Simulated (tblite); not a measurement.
# Run report: C4H13NSi2, geometry relaxation (part 2 of 4)

C4H13NSi2; GFN2-xTB geometry optimisation, gas phase (tblite 0.8.0). It belongs to a series of runs on one base structure; here: C replaced by Si.

Geometry of the input (Å):
```
N  -0.0362  2.0431  0.8076
Si -0.9365  0.9887  -0.3056
C  -1.6969  -0.5192  0.4336
C  -1.3212  -1.2885  -0.8094
C  -0.0630  -0.5098  -0.9276
C  0.9981  -1.0107  -0.0218
Si 2.2809  0.3564  0.2118
H  -0.5499  2.9792  0.8638
H  0.0309  1.6592  1.7669
H  -1.8107  1.6817  -1.2443
H  -2.8155  -0.4100  0.5467
H  -1.2952  -0.9170  1.3808
H  -1.1526  -2.3653  -0.4860
H  -2.0420  -1.2211  -1.6404
H  0.2725  -0.3232  -1.9841
H  1.5221  -1.8513  -0.5068
H  0.6454  -1.2798  0.9788
H  1.9127  1.5825  -0.4647
H  2.4584  0.5702  1.6684
H  3.5936  -0.1542  -0.2708
```

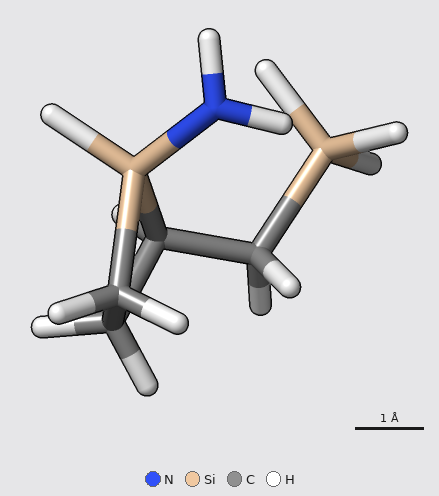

**Figure 1.** The geometry at step 55 of the log (stick view, seen at a tilt).

Trajectory as extended XYZ, continued:
```
20
Properties=species:S:1:pos:R:3:forces:R:3 step=25 energy=-586.42872
N    -0.3918    2.0857    0.9491    0.0130   0.0480   0.0650
Si   -1.0942    0.9985   -0.1651   -0.0170   0.0560   0.0690
C    -2.0423   -0.5607    0.4049    0.0350  -0.0160  -0.0350
C    -1.3251   -1.3604   -0.7013    0.0110  -0.0430   0.0180
C    -0.0875   -0.4525   -0.9055   -0.0290   0.0130   0.0150
C     1.1196   -0.9402   -0.1035    0.0150   0.0390   0.0230
Si    2.5281    0.3139    0.1552    0.0960   0.0460   0.0210
H    -0.5294    3.0751    0.8890    0.0080   0.0400   0.0390
H     0.1384    1.8141    1.7546    0.0250  -0.0310   0.0220
H    -1.7390    1.8556   -1.1565   -0.0760  -0.0170  -0.0330
H    -3.1297   -0.6190    0.4014    0.0540   0.0260  -0.1310
H    -1.7172   -0.8994    1.3901   -0.0010   0.0140  -0.0310
H    -1.0888   -2.3887   -0.4294    0.0670  -0.0460   0.0480
H    -1.9345   -1.3923   -1.6054    0.0120   0.0500   0.0070
H     0.2105   -0.3581   -1.9519   -0.0340  -0.0670  -0.0180
H     1.5209   -1.8377   -0.5856   -0.0500  -0.0180   0.0540
H     0.7795   -1.2428    0.8893   -0.0590  -0.0910  -0.0290
H     2.3079    1.5626   -0.5721   -0.0160  -0.0080  -0.0300
H     2.6497    0.6086    1.5919   -0.0330   0.0410  -0.0150
H     3.8195   -0.2515   -0.2522   -0.0210  -0.0360  -0.0600
20
Properties=species:S:1:pos:R:3:forces:R:3 step=30 energy=-586.44760
N    -0.4352    2.0989    1.0095   -0.0830  -0.0520   0.0140
Si   -1.1142    1.0098   -0.1249    0.0580  -0.0330  -0.0740
C    -2.0756   -0.5667    0.3824    0.0110   0.0360   0.0020
C    -1.3045   -1.3711   -0.6834    0.0260   0.0470   0.0180
C    -0.0930   -0.4291   -0.8858    0.0510  -0.0170   0.0200
C     1.1261   -0.9158   -0.0989    0.0050  -0.0720  -0.0020
Si    2.5668    0.3058    0.1357   -0.0670  -0.0190  -0.0150
H    -0.5331    3.0920    0.9125    0.0540  -0.0480   0.0600
H     0.1714    1.8286    1.7629   -0.0270   0.0250  -0.0630
H    -1.7752    1.8446   -1.1328   -0.0120  -0.0050   0.0600
H    -3.1596   -0.5993    0.2889    0.0410  -0.0200  -0.0510
H    -1.8321   -0.9165    1.3859   -0.0060   0.0150  -0.0230
H    -1.0242   -2.3792   -0.3679   -0.0480   0.0530  -0.0270
H    -1.8866   -1.4478   -1.6039    0.0160  -0.0140   0.0710
H     0.1879   -0.3355   -1.9388    0.0130   0.0090   0.0530
H     1.5174   -1.8113   -0.5909   -0.0290  -0.0580  -0.0380
H     0.7919   -1.2511    0.8861   -0.0300   0.0590   0.0190
H     2.3666    1.5407   -0.6164   -0.0080   0.0420  -0.0610
H     2.6763    0.6373    1.5608    0.0310   0.0410   0.0470
H     3.8236   -0.3238   -0.2840    0.0040   0.0120  -0.0090
20
Properties=species:S:1:pos:R:3:forces:R:3 step=35 energy=-586.45689
N    -0.4809    2.0943    1.0492   -0.0380   0.0090   0.1050
Si   -1.1104    1.0103   -0.1183   -0.0760   0.0250   0.0170
C    -2.0879   -0.5630    0.3695    0.0010   0.0480   0.0040
C    -1.2891   -1.3686   -0.6704   -0.0270  -0.0250  -0.0120
C    -0.0846   -0.4219   -0.8722    0.0030  -0.0280  -0.0360
C     1.1336   -0.9196   -0.0964    0.0090   0.0120   0.0080
Si    2.5768    0.3036    0.1239   -0.0130   0.0170  -0.0170
H    -0.5237    3.0892    0.9342   -0.0040  -0.0120  -0.0500
H     0.1847    1.8329    1.7533    0.0210  -0.0800  -0.0140
H    -1.7973    1.8433   -1.1087    0.0240   0.0110   0.0120
H    -3.1655   -0.5931    0.2178    0.0380   0.0110   0.0320
H    -1.8899   -0.9186    1.3801   -0.0230   0.0310  -0.0130
H    -1.0050   -2.3674   -0.3391    0.0050  -0.0300   0.0270
H    -1.8626   -1.4753   -1.5897   -0.0100   0.0220  -0.0550
H     0.1855   -0.3199   -1.9242    0.0650   0.0010  -0.0420
H     1.5053   -1.8192   -0.5996   -0.0020  -0.0050   0.0610
H     0.7928   -1.2419    0.8912    0.0410   0.0080   0.0040
H     2.3931    1.5351   -0.6532   -0.0140  -0.0730   0.0200
H     2.6986    0.6614    1.5480    0.0050   0.0120  -0.0680
H     3.8215   -0.3509   -0.2984   -0.0030   0.0440   0.0140
20
Properties=species:S:1:pos:R:3:forces:R:3 step=40 energy=-586.46727
N    -0.5429    2.0842    1.1121   -0.0160  -0.0520   0.0070
Si   -1.1166    1.0160   -0.1099    0.0760  -0.0200  -0.0180
C    -2.0929   -0.5540    0.3581   -0.0300  -0.0700  -0.0100
C    -1.2849   -1.3703   -0.6683    0.0010   0.0280  -0.0120
C    -0.0794   -0.4216   -0.8727   -0.0330   0.0390   0.0360
C     1.1376   -0.9225   -0.0941   -0.0290   0.0240   0.0280
Si    2.5781    0.2998    0.1095    0.0810  -0.0260  -0.0080
H    -0.5116    3.0732    0.9315    0.0460  -0.0940   0.0130
H     0.1978    1.8049    1.7339   -0.0340   0.0110  -0.0240
H    -1.8007    1.8595   -1.0907    0.0210   0.0210  -0.0390
H    -3.1643   -0.5892    0.1847   -0.0610   0.0630   0.0050
H    -1.9278   -0.9023    1.3754    0.0510  -0.0140   0.0160
H    -1.0055   -2.3664   -0.3175    0.0050   0.0480  -0.0460
H    -1.8526   -1.4819   -1.5922    0.0160  -0.0120  -0.0010
H     0.2083   -0.3148   -1.9232   -0.0510  -0.0280   0.0430
H     1.4951   -1.8358   -0.5822    0.0290   0.0290   0.0250
H     0.8083   -1.2275    0.9010   -0.0410  -0.0050   0.0480
H     2.4023    1.5159   -0.6790   -0.0650   0.0600  -0.0670
H     2.7191    0.6860    1.5193   -0.0320   0.0230   0.0290
H     3.8274   -0.3425   -0.2988    0.0640  -0.0270  -0.0280
20
Properties=species:S:1:pos:R:3:forces:R:3 step=45 energy=-586.47695
N    -0.5604    2.0586    1.1269    0.0130  -0.0080  -0.0140
Si   -1.1034    1.0144   -0.1285   -0.0410   0.0050   0.0090
C    -2.0789   -0.5475    0.3617   -0.0120   0.0200  -0.0040
C    -1.2922   -1.3612   -0.6812    0.0120  -0.0160   0.0050
C    -0.0753   -0.4281   -0.8792    0.0270  -0.0200   0.0180
C     1.1309   -0.9240   -0.0773    0.0230   0.0020   0.0180
Si    2.5751    0.3042    0.1086   -0.0370   0.0200  -0.0060
H    -0.4845    3.0397    0.9255    0.0410   0.0260   0.0130
H     0.1921    1.7672    1.7268    0.0130  -0.0290   0.0450
H    -1.7840    1.8653   -1.1068    0.0390  -0.0030  -0.0300
H    -3.1565   -0.5661    0.2234   -0.0070  -0.0240   0.0000
H    -1.8744   -0.8896    1.3751   -0.0150  -0.0190  -0.0260
H    -1.0202   -2.3627   -0.3474   -0.0020  -0.0380  -0.0130
H    -1.8638   -1.4548   -1.6046    0.0020   0.0060   0.0060
H     0.2238   -0.3414   -1.9267   -0.0210   0.0120   0.0070
H     1.4986   -1.8432   -0.5464   -0.0070   0.0150  -0.0050
H     0.7892   -1.2218    0.9176   -0.0130   0.0550   0.0050
H     2.3438    1.5153   -0.6858    0.0060  -0.0290  -0.0090
H     2.6956    0.7001    1.5202    0.0120   0.0150  -0.0160
H     3.8395   -0.3137   -0.3051   -0.0310   0.0100  -0.0050
20
Properties=species:S:1:pos:R:3:forces:R:3 step=50 energy=-586.48145
N    -0.5590    2.0482    1.1382    0.0630   0.0200  -0.0110
Si   -1.1088    1.0155   -0.1268    0.0470  -0.0170   0.0040
C    -2.0838   -0.5483    0.3554   -0.0070  -0.0430   0.0200
C    -1.2899   -1.3649   -0.6812   -0.0450   0.0100  -0.0090
C    -0.0738   -0.4291   -0.8698   -0.0670   0.0200  -0.0390
C     1.1305   -0.9185   -0.0651   -0.0560   0.0230  -0.0230
Si    2.5683    0.3114    0.1039    0.0370   0.0270   0.0010
H    -0.4521    3.0275    0.9332    0.0200  -0.0370   0.0230
H     0.1897    1.7403    1.7389   -0.0610  -0.0130  -0.0130
H    -1.7588    1.8672   -1.1264    0.0270  -0.0060   0.0160
H    -3.1624   -0.5668    0.2228    0.0070  -0.0440  -0.0320
H    -1.8765   -0.8960    1.3650   -0.0180   0.0090   0.0460
H    -1.0227   -2.3731   -0.3569   -0.0190   0.0500   0.0150
H    -1.8588   -1.4496   -1.6067    0.0110  -0.0080  -0.0270
H     0.2175   -0.3403   -1.9184    0.0440   0.0090  -0.0130
H     1.4984   -1.8380   -0.5319   -0.0200  -0.0280   0.0640
H     0.7799   -1.1931    0.9323    0.0290  -0.0380   0.0080
H     2.3293    1.5060   -0.7063    0.0000   0.0380  -0.0290
H     2.6976    0.7187    1.5098    0.0130   0.0290   0.0050
H     3.8303   -0.3065   -0.3128   -0.0040  -0.0020  -0.0060
20
Properties=species:S:1:pos:R:3:forces:R:3 step=55 energy=-586.48938
N    -0.5527    2.0244    1.1623    0.0010  -0.0480  -0.0660
Si   -1.1075    1.0124   -0.1195   -0.0390  -0.0010  -0.0110
C    -2.0951   -0.5544    0.3481   -0.0010   0.0320  -0.0280
C    -1.2951   -1.3647   -0.6874    0.0420   0.0110  -0.0210
C    -0.0805   -0.4276   -0.8660    0.0800  -0.0010   0.0220
C     1.1168   -0.9012   -0.0432    0.0490  -0.0180   0.0480
Si    2.5581    0.3352    0.0873   -0.0220  -0.0100  -0.0320
H    -0.3751    2.9928    0.9598   -0.0050   0.0200  -0.0150
H     0.1721    1.6698    1.7635    0.0070  -0.0310   0.0750
H    -1.7043    1.8671   -1.1477   -0.0280   0.0300   0.0520
H    -3.1705   -0.5796    0.1961   -0.0170   0.0100   0.0050
H    -1.9008   -0.9028    1.3618   -0.0190   0.0050  -0.0250
H    -1.0305   -2.3712   -0.3611    0.0080  -0.0080   0.0110
H    -1.8457   -1.4476   -1.6236   -0.0560  -0.0080   0.0090
H     0.2309   -0.3332   -1.9087    0.0000  -0.0290  -0.0050
H     1.4827   -1.8407   -0.4704   -0.0040   0.0010   0.0010
H     0.7721   -1.1480    0.9638   -0.0310   0.0020   0.0130
H     2.2997    1.4986   -0.7656    0.0180   0.0240   0.0250
H     2.7103    0.7781    1.4833   -0.0030   0.0190  -0.0610
H     3.8099   -0.2966   -0.3358    0.0200   0.0000   0.0020
20
Properties=species:S:1:pos:R:3:forces:R:3 step=60 energy=-586.49615
N    -0.5389    1.9952    1.1741    0.0820   0.0320   0.0460
Si   -1.1068    1.0100   -0.1194    0.0280   0.0060  -0.0200
C    -2.1043   -0.5520    0.3291   -0.0330  -0.0050   0.0210
C    -1.2866   -1.3618   -0.6948   -0.0790  -0.0430   0.0520
C    -0.0684   -0.4256   -0.8586   -0.0910  -0.0730  -0.0240
C     1.1149   -0.8958   -0.0124   -0.0430   0.0110  -0.0470
Si    2.5510    0.3491    0.0604    0.0180   0.0000   0.0030
H    -0.3174    2.9591    0.9829   -0.0130  -0.0810   0.0130
H     0.1490    1.6056    1.8014   -0.0780   0.0400  -0.0190
H    -1.6892    1.8807   -1.1369   -0.0460   0.0660   0.0100
H    -3.1782   -0.5787    0.1599    0.0130   0.0340  -0.0260
H    -1.9370   -0.9026    1.3470    0.0230   0.0080  -0.0270
H    -1.0262   -2.3647   -0.3542    0.0090  -0.0220  -0.0280
H    -1.8451   -1.4522   -1.6281    0.0810  -0.0020   0.0130
H     0.2514   -0.3406   -1.8998    0.0310  -0.0060   0.0230
H     1.4707   -1.8489   -0.4174    0.0200   0.0080   0.0200
H     0.7534   -1.1145    0.9962    0.0370   0.0340  -0.0150
H     2.2848    1.5010   -0.8076    0.0100  -0.0210   0.0060
H     2.7197    0.8411    1.4345    0.0080   0.0110   0.0080
H     3.7980   -0.2938   -0.3594    0.0230   0.0030  -0.0090
20
Properties=species:S:1:pos:R:3:forces:R:3 step=65 energy=-586.50331
N    -0.5338    1.9624    1.2021   -0.0310  -0.0280  -0.0390
Si   -1.1154    1.0095   -0.1128    0.0090  -0.0110   0.0060
C    -2.1370   -0.5517    0.3033    0.0500  -0.0200  -0.0320
C    -1.2889   -1.3734   -0.6863    0.0540   0.0080  -0.0410
C    -0.0756   -0.4313   -0.8439    0.0190   0.0720   0.0080
C     1.1107   -0.8779    0.0105    0.0120   0.0210  -0.0100
Si    2.5590    0.3587    0.0240    0.0350   0.0130   0.0250
H    -0.2585    2.9095    1.0094    0.0020   0.0350   0.0040
H     0.1173    1.5484    1.8494   -0.0270  -0.0270   0.0190
H    -1.6812    1.9233   -1.1071   -0.0040  -0.0030   0.0520
H    -3.2019   -0.5694    0.0852    0.0100   0.0300   0.0140
H    -2.0092   -0.9052    1.3247   -0.0120   0.0240   0.0150
H    -1.0146   -2.3686   -0.3345   -0.0540  -0.0110   0.0370
H    -1.8149   -1.4816   -1.6338   -0.0060  -0.0220  -0.0290
H     0.2649   -0.3394   -1.8777   -0.0500  -0.0480  -0.0200
H     1.4622   -1.8457   -0.3611    0.0110  -0.0090  -0.0010
H     0.7594   -1.0590    1.0295    0.0230   0.0260   0.0050
H     2.3002    1.4924   -0.8683   -0.0130  -0.0300  -0.0390
H     2.7509    0.9150    1.3704    0.0000  -0.0290   0.0270
H     3.8010   -0.3052   -0.3861   -0.0270   0.0110   0.0010
20
Properties=species:S:1:pos:R:3:forces:R:3 step=70 energy=-586.50821
N    -0.5307    1.9347    1.2164   -0.0140  -0.0010   0.0190
Si   -1.1124    1.0075   -0.1137    0.0000   0.0030  -0.0130
C    -2.1436   -0.5494    0.2815   -0.0180   0.0270   0.0050
C    -1.2820   -1.3791   -0.6898   -0.0210   0.0010   0.0220
C    -0.0705   -0.4324   -0.8399    0.0180  -0.0500  -0.0180
C     1.1129   -0.8626    0.0276    0.0160   0.0060   0.0140
Si    2.5626    0.3729    0.0062   -0.0200  -0.0030  -0.0230
H    -0.2096    2.8698    1.0366    0.0070   0.0310   0.0050
H     0.0769    1.4915    1.8863   -0.0220  -0.0120   0.0210
H    -1.6821    1.9526   -1.0721    0.0060   0.0030  -0.0050
H    -3.2039   -0.5463    0.0417    0.0040  -0.0180  -0.0030
H    -2.0472   -0.8962    1.3092    0.0030  -0.0080  -0.0190
H    -1.0236   -2.3720   -0.3187    0.0140   0.0140   0.0160
H    -1.7917   -1.5007   -1.6461   -0.0050   0.0030   0.0200
H     0.2714   -0.3594   -1.8736   -0.0040   0.0100  -0.0360
H     1.4572   -1.8459   -0.3103    0.0150   0.0270  -0.0100
H     0.7641   -1.0067    1.0533   -0.0090   0.0040   0.0040
H     2.2887    1.4719   -0.9231   -0.0070   0.0030  -0.0220
H     2.7658    0.9636    1.3359    0.0040  -0.0310   0.0150
H     3.7925   -0.3031   -0.4103    0.0320  -0.0100   0.0100
20
Properties=species:S:1:pos:R:3:forces:R:3 step=75 energy=-586.50992
N    -0.5382    1.9363    1.2201    0.0150   0.0040   0.0170
Si   -1.1141    1.0084   -0.1133    0.0070  -0.0040   0.0110
C    -2.1519   -0.5464    0.2755    0.0110  -0.0160   0.0050
C    -1.2818   -1.3820   -0.6832    0.0070   0.0030  -0.0030
C    -0.0704   -0.4346   -0.8402   -0.0300   0.0320  -0.0060
C     1.1187   -0.8564    0.0247   -0.0240  -0.0050  -0.0290
Si    2.5722    0.3724   -0.0027    0.0250   0.0130   0.0010
H    -0.2128    2.8718    1.0426   -0.0080  -0.0260   0.0130
H     0.0594    1.4923    1.8993   -0.0390   0.0060  -0.0040
H    -1.6869    1.9651   -1.0574    0.0080  -0.0030  -0.0320
H    -3.2095   -0.5480    0.0233    0.0100   0.0080   0.0000
H    -2.0668   -0.8958    1.3031    0.0000   0.0150  -0.0010
H    -1.0213   -2.3700   -0.3002    0.0110   0.0150   0.0120
H    -1.7865   -1.5152   -1.6405   -0.0030  -0.0040   0.0160
H     0.2612   -0.3610   -1.8787    0.0120  -0.0010   0.0180
H     1.4653   -1.8374   -0.3143    0.0090  -0.0190   0.0020
H     0.7728   -0.9977    1.0519   -0.0010  -0.0070  -0.0090
H     2.3038    1.4676   -0.9397    0.0030  -0.0100   0.0050
H     2.7767    0.9527    1.3331   -0.0050  -0.0120  -0.0220
H     3.8052   -0.3113   -0.4066   -0.0110   0.0110   0.0050
20
Properties=species:S:1:pos:R:3:forces:R:3 step=80 energy=-586.51139
N    -0.5434    1.9231    1.2367   -0.0310  -0.0030  -0.0200
Si   -1.1139    1.0110   -0.1103   -0.0070   0.0130  -0.0170
C    -2.1584   -0.5426    0.2661    0.0020   0.0160  -0.0080
C    -1.2775   -1.3815   -0.6787    0.0070  -0.0060   0.0080
C    -0.0709   -0.4305   -0.8395    0.0260  -0.0100   0.0080
C     1.1178   -0.8472    0.0280    0.0210   0.0010   0.0140
Si    2.5742    0.3788   -0.0218   -0.0130  -0.0300  -0.0020
H    -0.1855    2.8477    1.0686   -0.0010   0.0020   0.0030
H     0.0221    1.4611    1.9298   -0.0110  -0.0110   0.0240
H    -1.6743    1.9726   -1.0592    0.0220  -0.0100   0.0040
H    -3.2102   -0.5395   -0.0083   -0.0030   0.0110   0.0140
H    -2.0949   -0.8920    1.2946    0.0000   0.0140   0.0140
H    -1.0098   -2.3595   -0.2778    0.0060  -0.0180   0.0010
H    -1.7781   -1.5330   -1.6346    0.0020  -0.0100  -0.0060
H     0.2667   -0.3611   -1.8757   -0.0180   0.0110  -0.0130
H     1.4679   -1.8345   -0.2912   -0.0350   0.0060  -0.0250
H     0.7718   -0.9718    1.0574    0.0100  -0.0070  -0.0030
H     2.3015    1.4554   -0.9772    0.0070   0.0120   0.0060
H     2.7864    0.9679    1.3058   -0.0040   0.0260   0.0130
H     3.8033   -0.3137   -0.4158    0.0190  -0.0050  -0.0150
20
Properties=species:S:1:pos:R:3:forces:R:3 step=85 energy=-586.51423
N    -0.5811    1.9050    1.2624    0.0560   0.0240   0.0630
Si   -1.1189    1.0164   -0.1132    0.0540   0.0050   0.0170
C    -2.1722   -0.5318    0.2491   -0.0050   0.0210   0.0180
C    -1.2670   -1.3880   -0.6582   -0.0150   0.0110   0.0000
C    -0.0698   -0.4247   -0.8369   -0.0250  -0.0010   0.0040
C     1.1282   -0.8337    0.0210   -0.0130  -0.0220  -0.0210
Si    2.5966    0.3739   -0.0568    0.0180   0.0380   0.0180
H    -0.1628    2.8089    1.1164   -0.0270  -0.0160  -0.0210
H    -0.0813    1.4235    1.9948   -0.0660  -0.0060  -0.0520
H    -1.6421    1.9975   -1.0602    0.0010   0.0080  -0.0130
H    -3.2135   -0.5209   -0.0608   -0.0200  -0.0160  -0.0010
H    -2.1511   -0.8605    1.2866    0.0180  -0.0120  -0.0150
H    -0.9857   -2.3477   -0.2218   -0.0130   0.0130   0.0060
H    -1.7579   -1.5837   -1.6118    0.0250   0.0040   0.0010
H     0.2515   -0.3556   -1.8790    0.0010  -0.0090   0.0210
H     1.4550   -1.8299   -0.2922    0.0290  -0.0160  -0.0080
H     0.7931   -0.9401    1.0562    0.0140  -0.0150  -0.0030
H     2.3333    1.4375   -1.0316    0.0070  -0.0130   0.0190
H     2.8080    0.9865    1.2625   -0.0120   0.0180  -0.0180
H     3.8325   -0.3217   -0.4295   -0.0260  -0.0150  -0.0150
```

A run of the GFN2-xTB geometry optimisation behind this (20 atoms in its input) took 3.5 s on one thread of Intel Xeon Platinum 8259CL, with a peak memory of 0.18 GiB. The host was shared, so the time is rough.
